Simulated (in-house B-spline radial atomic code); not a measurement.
# Zr²⁸⁺: excited configurations

Wanted: excitation energies of Zr²⁸⁺ as differences of total energies (ΔSCF).

Program: in-house B-spline radial atomic code version 1. Level of theory: non-relativistic Hartree-Fock, average of configuration, point nucleus, basis-set limit. These are calculated values, not measurements, unless marked.

### 1 What is computed

* element: zirconium (Z = 40)
* charge: +28
* electrons: 12
* configuration: [Ne] 3s2
* Hamiltonian: non-relativistic
* nucleus: point

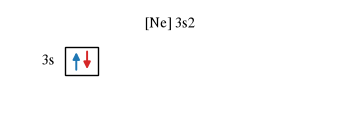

Occupation of the outer shells (arrows by Hund's rule).

Settings of the run:

```ini
Z = 40
electrons = 12.0
configuration = [Ne] 3s2
hamiltonian = nr
method = hf
spin_polarised = False
```

From the earlier run of the reference: total energy -2976.588670 hartree. Levels, eight at most:

```
orbital  occupation  energy (eV)  <r> (bohr)
     1s           2     -19131.4     0.03811
     2s           2     -3830.57      0.1636
     2p           6     -3627.92      0.1408
     3s           2     -1490.68      0.4007
```

### 2 [He] 2s1 2p5 3s2 3d1 5f1

Settings of the run:

```ini
Z = 40
electrons = 12.0
configuration = [He] 2s1 2p5 3s2 3d1 5f1
hamiltonian = nr
method = hf
spin_polarised = False
```

Main fields of the result record, rounded:

```text
{
  "status": "converged",
  "iterations": 8,
  "energy [hartree]": {"total": -2768.16289687, "kinetic": 2768.16289597, "nuclear": -5848.27415395, "coulomb": 362.863483389, "exact_exchange": -50.9151222894},
  "orbitals [hartree, bohr; first row names the columns]": [
    ["name", "occ", "eps", "<r>"],
    ["1s", 2.0, -713.21788, 0.038074],
    ["2s", 1.0, -146.78325, 0.16229],
    ["2p", 5.0, -139.94503, 0.13827],
    ["3s", 2.0, -56.933053, 0.39127],
    ["3d", 1.0, -52.334921, 0.32374],
    ["5f", 1.0, -17.069337, 1.0659]
  ],
  "sum_r [bohr^k]": {"-1": 146.2069, "1": 3.101917, "2": 1.908608},
  "energy_minus_base [hartree]": 208.425773
}
```

Run time: 0.11 s. Hardware: 1 thread, shared host.

energy_minus_base is the energy less that of the reference run.

### 3 Energies above the reference

| net move | configuration | energy above the reference (eV) | largest <r> (bohr) |
| --- | --- | --- | --- |
| 2p, 2s → 3d, 5f | [He] 2s1 2p5 3s2 3d1 5f1 | 5671.55 | 1.07 |

The promotion costs 5671.55 eV. 1 of them lies more than 2 % above the ionisation threshold that Koopmans' theorem gives (1490.68 eV), where such states can decay by emitting an electron. These are averages over configurations, without correlation, not spectroscopic levels.
